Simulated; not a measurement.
## TaNHF₃: a changed input and its effect

System: TaNHF₃, SMILES [NH]=[Ta]([F])([F])[F].
Method of run A: RKS SPW92/def2-TZVPP.

The geometry comes from this level: PBE0-D4/def2-TZVP. Text and figures count atoms from 1; the logs count them from 0 in places.

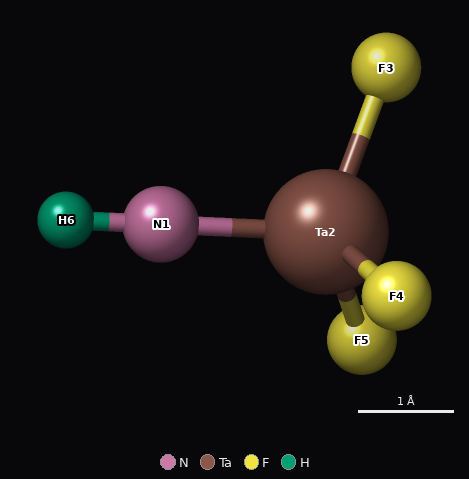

Fig. 1: The structure as given in the input (ball-and-stick view, seen at a tilt; atoms are numbered from 1 in the order of the input). Sticks mark near contacts.

Input, run A:
```yaml
crystal:
  periodic: [false, false, false]
  atoms:
    - {symbol: N, position_ang: [-0.785591, 0.677481, 0.752008]}
    - {symbol: Ta, position_ang: [0.286063, -0.253220, -0.274967]}
    - {symbol: F, position_ang: [1.488828, -1.187016, 0.818580]}
    - {symbol: F, position_ang: [-0.750520, -1.446747, -1.282643]}
    - {symbol: F, position_ang: [1.203843, 0.932784, -1.399881]}
    - {symbol: H, position_ang: [-1.400521, 1.212718, 1.340702]}
basis:
  gaussian: {orbitals: def2-TZVPP}
hamiltonian: {xc: lda}
output: {orbitals: {seedname: orbitals}}
```

Hardware: 4 CPU threads, shared host.

Output (run A):
```
Functional definition: SPW92
  exchange = slater_x
  correlation = pw_c
1019 factors; their error is unknown
mean field evaluation 1: about -11134.2879 eV, gradient 1.1e2 eV
mean field evaluation 2: about -10964.2065 eV, gradient 2.7e2 eV
mean field evaluation 4: about -11151.1949 eV, gradient 3.3e1 eV
mean field evaluation 8: about -11153.5740 eV, gradient 3.5e-1 eV
mean field evaluation 16: about -11153.5662 eV, gradient 1.5e-4 eV
mean field -11153.56623722 eV, -409.8859990589 hartree, gradient 2.0e-5 eV, S^2 0.000000; 0 other end points of the search recorded, 0 dependent functions left out
reference -11153.56627680 eV, -409.8860005138 hartree; 24, 24 occupied and 170, 170 virtual orbitals, 1019 factors
Total energy: -11153.56627680 eV, -409.8860005138 hartree
```

For run B the input was changed thus:
```diff
-hamiltonian: {xc: lda}
+hamiltonian: {xc: {name: CAM-B3LYP}, dispersion: d4}
```

How does run B compare with run A?

The total energies belong to different models, so their difference says nothing on which is more stable or more accurate. The HOMO goes from −7.37 to −9.97 eV. The LUMO goes from −2.26 to 0.05 eV.

Output (run B):
```
Functional definition: CAM-B3LYP
  parameter alpha = 0.19
  parameter beta = 0.46
  parameter omega = 0.33/bohr
  parameter ac = 0.81
  exchange = (1 - alpha - beta)*b88_x + beta*b88_x_sr(omega) + alpha*exact_x + beta*exact_x_lr(omega)
  correlation = (1 - ac)*vwn5_c + ac*lyp_c
1056 factors; their error is unknown
234 factors; integrals over basis functions are off by at most 1.0e-5 eV
mean field evaluation 1: about -11200.7009 eV, gradient 9.6e1 eV
mean field evaluation 2: about -11135.2581 eV, gradient 2.1e2 eV
mean field evaluation 4: about -11215.9261 eV, gradient 1.5e1 eV
mean field evaluation 8: about -11216.2824 eV, gradient 2.0e-1 eV
mean field evaluation 16: about -11216.3132 eV, gradient 1.2e-4 eV
mean field -11216.31323040 eV, -412.1919085271 hartree, gradient 3.1e-5 eV, S^2 0.000000; 0 other end points of the search recorded, 0 dependent functions left out
reference -11216.31334713 eV, -412.1919128166 hartree; 24, 24 occupied and 170, 170 virtual orbitals, 1056 factors
Total energy: -11216.41106029 eV, -412.1955037092 hartree
```

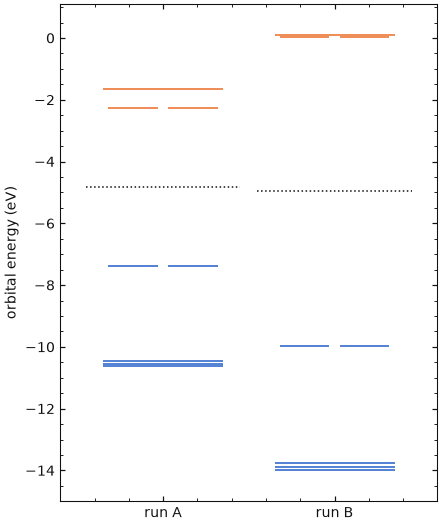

Fig. 2: The five highest filled and three lowest empty orbital energies of the two runs; the dotted lines part filled from empty levels. The HOMO–LUMO gap is 5.10 eV in run A and 10.02 eV in run B.

The two runs side by side:

| quantity | run A | run B |
| --- | --- | --- |
| outcome | converged | converged |
| total energy (hartree) | −409.886001 | −412.195504 |
| HOMO (eV) | −7.37 | −9.97 |
| LUMO (eV) | −2.26 | 0.05 |
| basis functions | 194 | 194 |
| wall time (shared host) | 0.75 s | 1.9 s |
